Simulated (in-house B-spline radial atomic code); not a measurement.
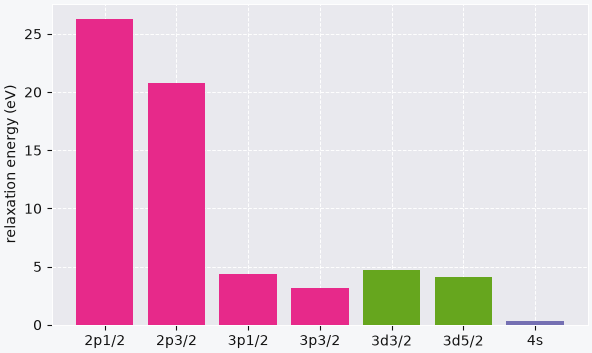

The Pu⁶⁵⁺ ion; electrons: [Ar] 3d10 4s1. Level of theory: Dirac-Hartree-Fock, average of configuration, Fermi nucleus, basis-set limit. Computed with an in-house B-spline radial code. One electron is taken from each of the shells shown in turn, and the ion is relaxed; bars are coloured by l. The plot shows the relaxation energy, Koopmans' value −ε less the difference of self-consistent energies.

Q: Read the relaxation energies.

A: Among the shells shown the largest bar is that of 2p1/2. 2p1/2: −ε = 26.60 keV, relaxed 26.58 keV, relaxation 26.3 eV; 2p3/2: −ε = 22.31 keV, relaxed 22.29 keV, relaxation 20.8 eV; 3p1/2: −ε = 9534 eV, relaxed 9529 eV, relaxation 4.33 eV; 3p3/2: −ε = 8482 eV, relaxed 8479 eV, relaxation 3.13 eV; 3d3/2: −ε = 7942 eV, relaxed 7938 eV, relaxation 4.66 eV; 3d5/2: −ε = 7729 eV, relaxed 7725 eV, relaxation 4.11 eV; 4s: −ε = 4904 eV, relaxed 4904 eV, relaxation 0.282 eV.

Cost: 8 timed runs behind this needed 0.47 to 0.87 s of wall time each (median 0.57 s), on one thread (processor not recorded).
